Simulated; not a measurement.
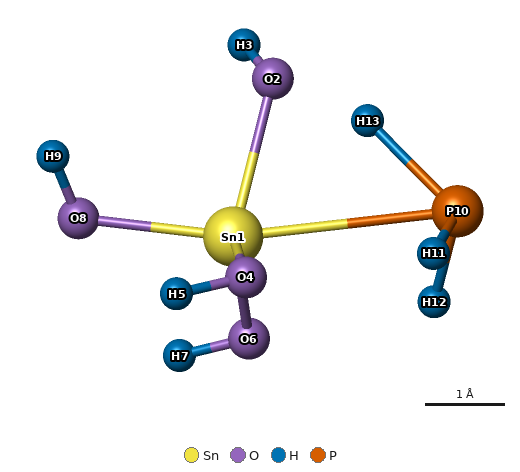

Fig. 1: The structure as given in the input (ball-and-stick view, seen at a tilt; atoms are numbered from 1 in the order of the input). Sticks mark near contacts. Bond lengths as drawn: H–O 0.96 to 0.97 Å, H–P 1.42 to 1.66 Å, O–Sn 1.98 to 2.10 Å and P–Sn 2.87 Å.

**SnPH7O4: molecular dynamics (part 1 of 3)**

System: SnPH7O4.
Method: RKS PBE0-D4/def2-SVP.

It belongs to a series of runs on one base structure; here: dynamics from the highest image of the converged band. Figures and captions count atoms from 1; the log counts them from 0 in places.

## What the program printed
```
Engine: dft, aarch64-unknown-linux-gnu
Functional definition: PBE0
  parameter a = 0.25
  parameter kappa = 0.804
  parameter beta = 0.06672455060314922
  exchange = (1 - a)*pbe_x(kappa = kappa, mu = beta*pi^2/3) + a*exact_x
  correlation = pbe_c(beta = beta)
1488 factors; integrals over basis functions are off by at most 2.8e-4 eV
mean field evaluation 1: about -23385.9064 eV, gradient 9.1e1 eV
mean field evaluation 2: about -23358.7579 eV, gradient 1.5e2 eV
mean field evaluation 4: about -23400.5453 eV, gradient 7.9e0 eV
mean field evaluation 8: about -23400.6673 eV, gradient 2.3e-1 eV
mean field evaluation 16: about -23400.6674 eV, gradient 1.9e-4 eV
mean field -23400.66744147 eV, -859.9586669318 hartree, gradient 1.6e-5 eV, S^2 0.000000; 0 other end points of the search recorded, 0 dependent functions left out
the calculation of the forces begins
reference -23400.66747182 eV, -859.9586680474 hartree; 38, 38 occupied and 97, 97 virtual orbitals, 1488 factors
md step     0: t =     0.00 fs  T =   300.0 K  F+E_penalty+E_count = -23400.95049172 eV  E_kin = 0.426558 eV  conserved = -23400.52393372 eV  (29 SCF iters)
these checks for a lower state are left out or cut short: starts, cluster_reference, orbital_swaps, neighbouring_geometries, increment
1488 factors; integrals over basis functions are off by at most 2.9e-4 eV
mean field -23400.65730235 eV, -859.9582943261 hartree, gradient 5.4e-5 eV, S^2 0.000000; 0 other end points of the search recorded, 0 dependent functions left out
the calculation of the forces begins
reference -23400.65733268 eV, -859.9582954409 hartree; 38, 38 occupied and 97, 97 virtual orbitals, 1488 factors
md step     1: t =     0.50 fs  T =   293.1 K  F+E_penalty+E_count = -23400.94043005 eV  E_kin = 0.416701 eV  conserved = -23400.52372949 eV  (27 SCF iters)
[... from here on the SCF iterations and repeated set-up lines of each step are left out, up to the last step ...]
md step     2: t =     1.00 fs  T =   275.6 K  F+E_penalty+E_count = -23400.91479975 eV  E_kin = 0.391814 eV  conserved = -23400.52298580 eV  (26 SCF iters)
md step     3: t =     1.50 fs  T =   255.4 K  F+E_penalty+E_count = -23400.88525208 eV  E_kin = 0.363154 eV  conserved = -23400.52209762 eV  (27 SCF iters)
md step     4: t =     2.00 fs  T =   241.7 K  F+E_penalty+E_count = -23400.86530930 eV  E_kin = 0.343627 eV  conserved = -23400.52168219 eV  (27 SCF iters)
md step     5: t =     2.50 fs  T =   238.6 K  F+E_penalty+E_count = -23400.86129562 eV  E_kin = 0.339274 eV  conserved = -23400.52202185 eV  (26 SCF iters)
md step     6: t =     3.00 fs  T =   243.0 K  F+E_penalty+E_count = -23400.86826092 eV  E_kin = 0.345489 eV  conserved = -23400.52277235 eV  (27 SCF iters)
md step     7: t =     3.50 fs  T =   247.2 K  F+E_penalty+E_count = -23400.87489476 eV  E_kin = 0.351554 eV  conserved = -23400.52334125 eV  (26 SCF iters)
md step     8: t =     4.00 fs  T =   245.3 K  F+E_penalty+E_count = -23400.87224058 eV  E_kin = 0.348823 eV  conserved = -23400.52341768 eV  (26 SCF iters)
md step     9: t =     4.50 fs  T =   236.0 K  F+E_penalty+E_count = -23400.85862940 eV  E_kin = 0.335546 eV  conserved = -23400.52308318 eV  (27 SCF iters)
md step    10: t =     5.00 fs  T =   222.4 K  F+E_penalty+E_count = -23400.83881911 eV  E_kin = 0.316221 eV  conserved = -23400.52259834 eV  (27 SCF iters)
md step    11: t =     5.50 fs  T =   209.6 K  F+E_penalty+E_count = -23400.82016296 eV  E_kin = 0.297965 eV  conserved = -23400.52219831 eV  (27 SCF iters)
md step    12: t =     6.00 fs  T =   201.8 K  F+E_penalty+E_count = -23400.80889770 eV  E_kin = 0.286878 eV  conserved = -23400.52201977 eV  (27 SCF iters)
md step    13: t =     6.50 fs  T =   201.0 K  F+E_penalty+E_count = -23400.80785478 eV  E_kin = 0.285745 eV  conserved = -23400.52210967 eV  (26 SCF iters)
md step    14: t =     7.00 fs  T =   206.2 K  F+E_penalty+E_count = -23400.81561906 eV  E_kin = 0.293172 eV  conserved = -23400.52244735 eV  (27 SCF iters)
md step    15: t =     7.50 fs  T =   213.7 K  F+E_penalty+E_count = -23400.82686310 eV  E_kin = 0.303915 eV  conserved = -23400.52294771 eV  (27 SCF iters)
md step    16: t =     8.00 fs  T =   218.3 K  F+E_penalty+E_count = -23400.83380589 eV  E_kin = 0.310361 eV  conserved = -23400.52344499 eV  (27 SCF iters)
md step    17: t =     8.50 fs  T =   214.7 K  F+E_penalty+E_count = -23400.82896041 eV  E_kin = 0.305268 eV  conserved = -23400.52369282 eV  (27 SCF iters)
md step    18: t =     9.00 fs  T =   200.8 K  F+E_penalty+E_count = -23400.80900931 eV  E_kin = 0.285563 eV  conserved = -23400.52344650 eV  (26 SCF iters)
md step    19: t =     9.50 fs  T =   179.8 K  F+E_penalty+E_count = -23400.77836306 eV  E_kin = 0.255691 eV  conserved = -23400.52267229 eV  (27 SCF iters)
md step    20: t =    10.00 fs  T =   160.0 K  F+E_penalty+E_count = -23400.74925816 eV  E_kin = 0.227510 eV  conserved = -23400.52174854 eV  (27 SCF iters)
md step    21: t =    10.50 fs  T =   150.8 K  F+E_penalty+E_count = -23400.73579831 eV  E_kin = 0.214484 eV  conserved = -23400.52131448 eV  (30 SCF iters)
md step    22: t =    11.00 fs  T =   156.7 K  F+E_penalty+E_count = -23400.74451807 eV  E_kin = 0.222806 eV  conserved = -23400.52171189 eV  (27 SCF iters)
md step    23: t =    11.50 fs  T =   173.6 K  F+E_penalty+E_count = -23400.76946377 eV  E_kin = 0.246841 eV  conserved = -23400.52262326 eV  (27 SCF iters)
md step    24: t =    12.00 fs  T =   192.2 K  F+E_penalty+E_count = -23400.79675387 eV  E_kin = 0.273349 eV  conserved = -23400.52340533 eV  (26 SCF iters)
md step    25: t =    12.50 fs  T =   204.2 K  F+E_penalty+E_count = -23400.81405106 eV  E_kin = 0.290393 eV  conserved = -23400.52365843 eV  (26 SCF iters)
md step    26: t =    13.00 fs  T =   206.4 K  F+E_penalty+E_count = -23400.81682702 eV  E_kin = 0.293425 eV  conserved = -23400.52340165 eV  (27 SCF iters)
md step    27: t =    13.50 fs  T =   200.9 K  F+E_penalty+E_count = -23400.80849582 eV  E_kin = 0.285616 eV  conserved = -23400.52287936 eV  (27 SCF iters)
md step    28: t =    14.00 fs  T =   193.1 K  F+E_penalty+E_count = -23400.79688065 eV  E_kin = 0.274535 eV  conserved = -23400.52234555 eV  (27 SCF iters)
md step    29: t =    14.50 fs  T =   188.7 K  F+E_penalty+E_count = -23400.79023622 eV  E_kin = 0.268260 eV  conserved = -23400.52197626 eV  (26 SCF iters)
md step    30: t =    15.00 fs  T =   191.7 K  F+E_penalty+E_count = -23400.79436531 eV  E_kin = 0.272500 eV  conserved = -23400.52186561 eV  (27 SCF iters)
md step    31: t =    15.50 fs  T =   203.2 K  F+E_penalty+E_count = -23400.81102662 eV  E_kin = 0.288981 eV  conserved = -23400.52204570 eV  (28 SCF iters)
md step    32: t =    16.00 fs  T =   221.5 K  F+E_penalty+E_count = -23400.83743944 eV  E_kin = 0.314954 eV  conserved = -23400.52248551 eV  (28 SCF iters)
md step    33: t =    16.50 fs  T =   241.8 K  F+E_penalty+E_count = -23400.86690428 eV  E_kin = 0.343836 eV  conserved = -23400.52306842 eV  (28 SCF iters, 3 dispersion substeps)
md step    34: t =    17.00 fs  T =   258.3 K  F+E_penalty+E_count = -23400.89081754 eV  E_kin = 0.367241 eV  conserved = -23400.52357648 eV  (26 SCF iters, 3 dispersion substeps)
md step    35: t =    17.50 fs  T =   266.2 K  F+E_penalty+E_count = -23400.90217967 eV  E_kin = 0.378438 eV  conserved = -23400.52374162 eV  (26 SCF iters, 3 dispersion substeps)
md step    36: t =    18.00 fs  T =   264.6 K  F+E_penalty+E_count = -23400.89960934 eV  E_kin = 0.376189 eV  conserved = -23400.52342005 eV  (27 SCF iters, 3 dispersion substeps)
md step    37: t =    18.50 fs  T =   257.7 K  F+E_penalty+E_count = -23400.88917862 eV  E_kin = 0.366381 eV  conserved = -23400.52279722 eV  (26 SCF iters, 3 dispersion substeps)
md step    38: t =    19.00 fs  T =   252.5 K  F+E_penalty+E_count = -23400.88129314 eV  E_kin = 0.358963 eV  conserved = -23400.52232995 eV  (28 SCF iters, 3 dispersion substeps)
md step    39: t =    19.50 fs  T =   254.2 K  F+E_penalty+E_count = -23400.88380432 eV  E_kin = 0.361478 eV  conserved = -23400.52232593 eV  (27 SCF iters, 3 dispersion substeps)
md step    40: t =    20.00 fs  T =   263.5 K  F+E_penalty+E_count = -23400.89738428 eV  E_kin = 0.374729 eV  conserved = -23400.52265508 eV  (26 SCF iters, 3 dispersion substeps)
md step    41: t =    20.50 fs  T =   277.2 K  F+E_penalty+E_count = -23400.91716767 eV  E_kin = 0.394155 eV  conserved = -23400.52301245 eV  (27 SCF iters, 3 dispersion substeps)
md step    42: t =    21.00 fs  T =   291.1 K  F+E_penalty+E_count = -23400.93723191 eV  E_kin = 0.413955 eV  conserved = -23400.52327663 eV  (27 SCF iters, 3 dispersion substeps)
md step    43: t =    21.50 fs  T =   302.0 K  F+E_penalty+E_count = -23400.95291687 eV  E_kin = 0.429463 eV  conserved = -23400.52345416 eV  (27 SCF iters, 3 dispersion substeps)
md step    44: t =    22.00 fs  T =   307.8 K  F+E_penalty+E_count = -23400.96120764 eV  E_kin = 0.437717 eV  conserved = -23400.52349068 eV  (28 SCF iters, 3 dispersion substeps)
md step    45: t =    22.50 fs  T =   308.2 K  F+E_penalty+E_count = -23400.96153324 eV  E_kin = 0.438222 eV  conserved = -23400.52331126 eV  (27 SCF iters, 3 dispersion substeps)
md step    46: t =    23.00 fs  T =   305.0 K  F+E_penalty+E_count = -23400.95664507 eV  E_kin = 0.433689 eV  conserved = -23400.52295618 eV  (26 SCF iters, 3 dispersion substeps)
md step    47: t =    23.50 fs  T =   301.9 K  F+E_penalty+E_count = -23400.95187919 eV  E_kin = 0.429290 eV  conserved = -23400.52258905 eV  (27 SCF iters, 3 dispersion substeps)
md step    48: t =    24.00 fs  T =   302.6 K  F+E_penalty+E_count = -23400.95269687 eV  E_kin = 0.430305 eV  conserved = -23400.52239200 eV  (27 SCF iters, 3 dispersion substeps)
md step    49: t =    24.50 fs  T =   309.1 K  F+E_penalty+E_count = -23400.96197876 eV  E_kin = 0.439518 eV  conserved = -23400.52246059 eV  (27 SCF iters, 3 dispersion substeps)
md step    50: t =    25.00 fs  T =   320.6 K  F+E_penalty+E_count = -23400.97864605 eV  E_kin = 0.455898 eV  conserved = -23400.52274786 eV  (27 SCF iters, 3 dispersion substeps)
md step    51: t =    25.50 fs  T =   334.4 K  F+E_penalty+E_count = -23400.99849105 eV  E_kin = 0.475433 eV  conserved = -23400.52305850 eV  (27 SCF iters, 3 dispersion substeps)
md step    52: t =    26.00 fs  T =   347.5 K  F+E_penalty+E_count = -23401.01722090 eV  E_kin = 0.494094 eV  conserved = -23400.52312658 eV  (27 SCF iters, 3 dispersion substeps)
md step    53: t =    26.50 fs  T =   359.8 K  F+E_penalty+E_count = -23401.03438247 eV  E_kin = 0.511568 eV  conserved = -23400.52281483 eV  (26 SCF iters, 3 dispersion substeps)
md step    54: t =    27.00 fs  T =   374.7 K  F+E_penalty+E_count = -23401.05509943 eV  E_kin = 0.532745 eV  conserved = -23400.52235436 eV  (27 SCF iters, 3 dispersion substeps)
md step    55: t =    27.50 fs  T =   396.7 K  F+E_penalty+E_count = -23401.08633323 eV  E_kin = 0.564021 eV  conserved = -23400.52231218 eV  (28 SCF iters, 3 dispersion substeps)
md step    56: t =    28.00 fs  T =   425.9 K  F+E_penalty+E_count = -23401.12860463 eV  E_kin = 0.605528 eV  conserved = -23400.52307667 eV  (28 SCF iters, 3 dispersion substeps)
md step    57: t =    28.50 fs  T =   454.6 K  F+E_penalty+E_count = -23401.17070570 eV  E_kin = 0.646394 eV  conserved = -23400.52431161 eV  (26 SCF iters, 3 dispersion substeps)
md step    58: t =    29.00 fs  T =   471.1 K  F+E_penalty+E_count = -23401.19492344 eV  E_kin = 0.669832 eV  conserved = -23400.52509132 eV  (25 SCF iters, 3 dispersion substeps)
md step    59: t =    29.50 fs  T =   468.4 K  F+E_penalty+E_count = -23401.19063290 eV  E_kin = 0.665968 eV  conserved = -23400.52466444 eV  (25 SCF iters, 3 dispersion substeps)
md step    60: t =    30.00 fs  T =   451.5 K  F+E_penalty+E_count = -23401.16512237 eV  E_kin = 0.641962 eV  conserved = -23400.52316051 eV  (28 SCF iters, 3 dispersion substeps)
md step    61: t =    30.50 fs  T =   435.8 K  F+E_penalty+E_count = -23401.14130098 eV  E_kin = 0.619662 eV  conserved = -23400.52163923 eV  (28 SCF iters, 3 dispersion substeps)
md step    62: t =    31.00 fs  T =   436.6 K  F+E_penalty+E_count = -23401.14200761 eV  E_kin = 0.620790 eV  conserved = -23400.52121733 eV  (27 SCF iters, 3 dispersion substeps)
md step    63: t =    31.50 fs  T =   458.4 K  F+E_penalty+E_count = -23401.17376700 eV  E_kin = 0.651760 eV  conserved = -23400.52200694 eV  (27 SCF iters, 3 dispersion substeps)
md step    64: t =    32.00 fs  T =   493.5 K  F+E_penalty+E_count = -23401.22481303 eV  E_kin = 0.701629 eV  conserved = -23400.52318377 eV  (27 SCF iters, 3 dispersion substeps)
md step    65: t =    32.50 fs  T =   529.4 K  F+E_penalty+E_count = -23401.27667406 eV  E_kin = 0.752685 eV  conserved = -23400.52398879 eV  (29 SCF iters, 3 dispersion substeps)
md step    66: t =    33.00 fs  T =   556.6 K  F+E_penalty+E_count = -23401.31565144 eV  E_kin = 0.791377 eV  conserved = -23400.52427435 eV  (26 SCF iters, 3 dispersion substeps)
md step    67: t =    33.50 fs  T =   570.9 K  F+E_penalty+E_count = -23401.33592661 eV  E_kin = 0.811680 eV  conserved = -23400.52424705 eV  (26 SCF iters, 3 dispersion substeps)
md step    68: t =    34.00 fs  T =   571.9 K  F+E_penalty+E_count = -23401.33720477 eV  E_kin = 0.813158 eV  conserved = -23400.52404671 eV  (27 SCF iters, 3 dispersion substeps)
md step    69: t =    34.50 fs  T =   562.1 K  F+E_penalty+E_count = -23401.32279377 eV  E_kin = 0.799184 eV  conserved = -23400.52361024 eV  (27 SCF iters, 3 dispersion substeps)
md step    70: t =    35.00 fs  T =   546.8 K  F+E_penalty+E_count = -23401.30025616 eV  E_kin = 0.777413 eV  conserved = -23400.52284353 eV  (27 SCF iters, 3 dispersion substeps)
md step    71: t =    35.50 fs  T =   534.7 K  F+E_penalty+E_count = -23401.28219099 eV  E_kin = 0.760259 eV  conserved = -23400.52193225 eV  (26 SCF iters, 3 dispersion substeps)
md step    72: t =    36.00 fs  T =   535.5 K  F+E_penalty+E_count = -23401.28284445 eV  E_kin = 0.761410 eV  conserved = -23400.52143487 eV  (26 SCF iters, 3 dispersion substeps)
md step    73: t =    36.50 fs  T =   554.0 K  F+E_penalty+E_count = -23401.30964926 eV  E_kin = 0.787774 eV  conserved = -23400.52187531 eV  (26 SCF iters, 3 dispersion substeps)
md step    74: t =    37.00 fs  T =   585.5 K  F+E_penalty+E_count = -23401.35574638 eV  E_kin = 0.832570 eV  conserved = -23400.52317652 eV  (26 SCF iters, 3 dispersion substeps)
md step    75: t =    37.50 fs  T =   616.6 K  F+E_penalty+E_count = -23401.40139940 eV  E_kin = 0.876766 eV  conserved = -23400.52463364 eV  (26 SCF iters, 3 dispersion substeps)
md step    76: t =    38.00 fs  T =   632.5 K  F+E_penalty+E_count = -23401.42469948 eV  E_kin = 0.899291 eV  conserved = -23400.52540857 eV  (26 SCF iters, 3 dispersion substeps)
md step    77: t =    38.50 fs  T =   625.6 K  F+E_penalty+E_count = -23401.41444761 eV  E_kin = 0.889465 eV  conserved = -23400.52498288 eV  (28 SCF iters, 3 dispersion substeps)
md step    78: t =    39.00 fs  T =   601.0 K  F+E_penalty+E_count = -23401.37800498 eV  E_kin = 0.854554 eV  conserved = -23400.52345086 eV  (27 SCF iters, 3 dispersion substeps)
md step    79: t =    39.50 fs  T =   575.0 K  F+E_penalty+E_count = -23401.33927266 eV  E_kin = 0.817572 eV  conserved = -23400.52170045 eV  (27 SCF iters, 3 dispersion substeps)
md step    80: t =    40.00 fs  T =   565.4 K  F+E_penalty+E_count = -23401.32484336 eV  E_kin = 0.803863 eV  conserved = -23400.52097991 eV  (27 SCF iters, 3 dispersion substeps)
md step    81: t =    40.50 fs  T =   579.4 K  F+E_penalty+E_count = -23401.34561702 eV  E_kin = 0.823849 eV  conserved = -23400.52176833 eV  (28 SCF iters, 3 dispersion substeps)
md step    82: t =    41.00 fs  T =   609.4 K  F+E_penalty+E_count = -23401.38978432 eV  E_kin = 0.866471 eV  conserved = -23400.52331355 eV  (28 SCF iters, 3 dispersion substeps)
md step    83: t =    41.50 fs  T =   639.2 K  F+E_penalty+E_count = -23401.43342041 eV  E_kin = 0.908876 eV  conserved = -23400.52454409 eV  (28 SCF iters, 3 dispersion substeps)
md step    84: t =    42.00 fs  T =   655.1 K  F+E_penalty+E_count = -23401.45639702 eV  E_kin = 0.931401 eV  conserved = -23400.52499570 eV  (28 SCF iters, 3 dispersion substeps)
md step    85: t =    42.50 fs  T =   650.9 K  F+E_penalty+E_count = -23401.45031409 eV  E_kin = 0.925555 eV  conserved = -23400.52475866 eV  (27 SCF iters, 3 dispersion substeps)
md step    86: t =    43.00 fs  T =   628.8 K  F+E_penalty+E_count = -23401.41812643 eV  E_kin = 0.894109 eV  conserved = -23400.52401712 eV  (28 SCF iters, 3 dispersion substeps)
md step    87: t =    43.50 fs  T =   596.9 K  F+E_penalty+E_count = -23401.37154261 eV  E_kin = 0.848651 eV  conserved = -23400.52289195 eV  (29 SCF iters, 3 dispersion substeps)
md step    88: t =    44.00 fs  T =   567.5 K  F+E_penalty+E_count = -23401.32857176 eV  E_kin = 0.806919 eV  conserved = -23400.52165244 eV  (27 SCF iters, 3 dispersion substeps)
md step    89: t =    44.50 fs  T =   554.1 K  F+E_penalty+E_count = -23401.30865972 eV  E_kin = 0.787797 eV  conserved = -23400.52086284 eV  (28 SCF iters, 3 dispersion substeps)
md step    90: t =    45.00 fs  T =   564.6 K  F+E_penalty+E_count = -23401.32388144 eV  E_kin = 0.802813 eV  conserved = -23400.52106809 eV  (28 SCF iters, 3 dispersion substeps)
md step    91: t =    45.50 fs  T =   596.9 K  F+E_penalty+E_count = -23401.37095567 eV  E_kin = 0.848691 eV  conserved = -23400.52226486 eV  (27 SCF iters, 3 dispersion substeps)
md step    92: t =    46.00 fs  T =   638.3 K  F+E_penalty+E_count = -23401.43144009 eV  E_kin = 0.907585 eV  conserved = -23400.52385537 eV  (27 SCF iters, 3 dispersion substeps)
md step    93: t =    46.50 fs  T =   672.1 K  F+E_penalty+E_count = -23401.48076749 eV  E_kin = 0.955653 eV  conserved = -23400.52511430 eV  (27 SCF iters, 3 dispersion substeps)
md step    94: t =    47.00 fs  T =   685.1 K  F+E_penalty+E_count = -23401.49962064 eV  E_kin = 0.974094 eV  conserved = -23400.52552681 eV  (28 SCF iters, 3 dispersion substeps)
md step    95: t =    47.50 fs  T =   673.4 K  F+E_penalty+E_count = -23401.48232068 eV  E_kin = 0.957487 eV  conserved = -23400.52483358 eV  (28 SCF iters, 3 dispersion substeps)
md step    96: t =    48.00 fs  T =   645.3 K  F+E_penalty+E_count = -23401.44067574 eV  E_kin = 0.917486 eV  conserved = -23400.52319012 eV  (28 SCF iters, 3 dispersion substeps)
md step    97: t =    48.50 fs  T =   618.4 K  F+E_penalty+E_count = -23401.40071964 eV  E_kin = 0.879275 eV  conserved = -23400.52144484 eV  (28 SCF iters, 3 dispersion substeps)
md step    98: t =    49.00 fs  T =   610.8 K  F+E_penalty+E_count = -23401.38926963 eV  E_kin = 0.868474 eV  conserved = -23400.52079605 eV  (28 SCF iters, 3 dispersion substeps)
md step    99: t =    49.50 fs  T =   629.2 K  F+E_penalty+E_count = -23401.41626709 eV  E_kin = 0.894585 eV  conserved = -23400.52168256 eV  (28 SCF iters, 3 dispersion substeps)
md step   100: t =    50.00 fs  T =   664.7 K  F+E_penalty+E_count = -23401.46843106 eV  E_kin = 0.945113 eV  conserved = -23400.52331789 eV  (27 SCF iters, 3 dispersion substeps)
md step   101: t =    50.50 fs  T =   700.4 K  F+E_penalty+E_count = -23401.52047819 eV  E_kin = 0.995882 eV  conserved = -23400.52459600 eV  (28 SCF iters, 3 dispersion substeps)
md step   102: t =    51.00 fs  T =   722.1 K  F+E_penalty+E_count = -23401.55168127 eV  E_kin = 1.026680 eV  conserved = -23400.52500115 eV  (28 SCF iters, 3 dispersion substeps)
md step   103: t =    51.50 fs  T =   724.4 K  F+E_penalty+E_count = -23401.55460931 eV  E_kin = 1.030036 eV  conserved = -23400.52457343 eV  (28 SCF iters, 3 dispersion substeps)
md step   104: t =    52.00 fs  T =   711.6 K  F+E_penalty+E_count = -23401.53536701 eV  E_kin = 1.011831 eV  conserved = -23400.52353631 eV  (28 SCF iters, 3 dispersion substeps)
md step   105: t =    52.50 fs  T =   694.8 K  F+E_penalty+E_count = -23401.51009826 eV  E_kin = 0.987860 eV  conserved = -23400.52223833 eV  (28 SCF iters, 3 dispersion substeps)
md step   106: t =    53.00 fs  T =   687.7 K  F+E_penalty+E_count = -23401.49900331 eV  E_kin = 0.977754 eV  conserved = -23400.52124885 eV  (28 SCF iters, 3 dispersion substeps)
md step   107: t =    53.50 fs  T =   700.6 K  F+E_penalty+E_count = -23401.51727601 eV  E_kin = 0.996140 eV  conserved = -23400.52113588 eV  (27 SCF iters, 3 dispersion substeps)
md step   108: t =    54.00 fs  T =   734.7 K  F+E_penalty+E_count = -23401.56658008 eV  E_kin = 1.044589 eV  conserved = -23400.52199124 eV  (29 SCF iters, 3 dispersion substeps)
md step   109: t =    54.50 fs  T =   780.9 K  F+E_penalty+E_count = -23401.63369756 eV  E_kin = 1.110359 eV  conserved = -23400.52333885 eV  (27 SCF iters, 3 dispersion substeps)
md step   110: t =    55.00 fs  T =   825.0 K  F+E_penalty+E_count = -23401.69759653 eV  E_kin = 1.173029 eV  conserved = -23400.52456755 eV  (28 SCF iters, 3 dispersion substeps)
```

The PBE0-D4/def2-SVP dynamics run behind this (13 atoms in its input) took 8.1 min (wall time) on 4 threads of Arm Neoverse V2, with a peak memory of 0.4 GiB. The command was `dft run input.yaml --threads 4 --pin off --max-ram 5120MiB --backend cpu --events-out ev --progress --plain --runs-dir out`. The host was shared with other jobs. The program was a development build.
